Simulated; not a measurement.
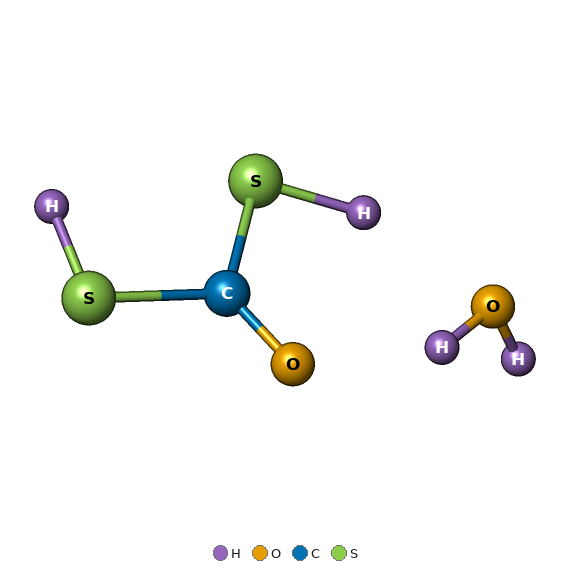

Harmonic vibrations computed with RKS PBE0-D4/def2-TZVP at a stationary point of the same level.

Is this a minimum or a saddle point?

A minimum: no imaginary frequency, and the lowest mode lies at 59 cm⁻¹.

List the wavenumbers.

21 modes: 59, 142, 152, 230, 283, 289, 327, 436, 554, 565, 600, 620, 819, 999, 1074, 1638, 1737, 2479, 2710, 3689, 3915 cm⁻¹.

Timing: the PBE0-D4/def2-TZVP vibrational analysis behind this (9 atoms in its input) took 2.1 min (wall time) on 4 threads of Arm Neoverse V1. The host was shared with other jobs. The program was a development build.
